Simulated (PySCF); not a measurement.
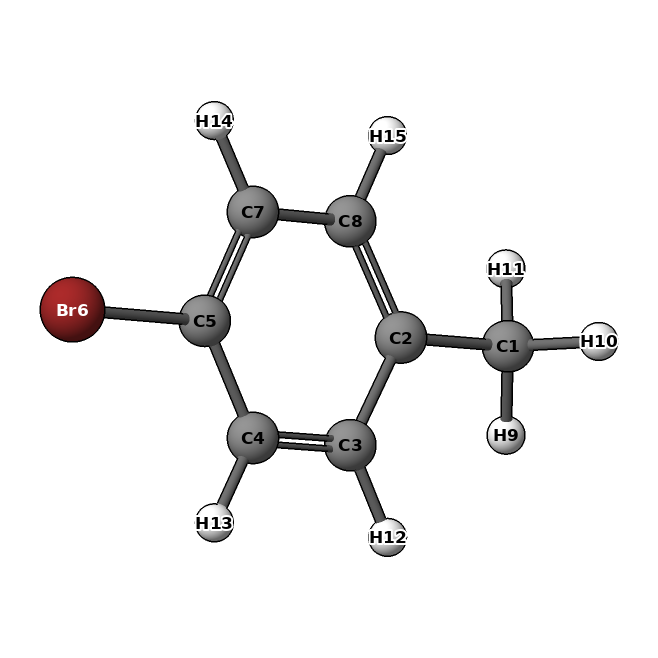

The questions are on isotropic NMR shieldings of the H atoms. The geometry was computed by an optimisation with PBE0-D3(BJ)/def2-SVP. No frequency run is at hand to confirm it as a minimum. Method: GIAO HF/pcSseg-1 NMR shielding, non-relativistic, gas phase (PySCF 2.14.0).

List the isotropic NMR shieldings of the H atoms.

| atom | σ (ppm) |
| --- | --- |
| H9 | 29.38 |
| H10 | 29.02 |
| H11 | 29.37 |
| H12 | 24.35 |
| H13 | 24.05 |
| H14 | 24.05 |
| H15 | 24.35 |

The HF/pcSseg-1 NMR shielding run behind this (15 atoms in its input) took 13 s of wall time on one thread (processor not recorded).
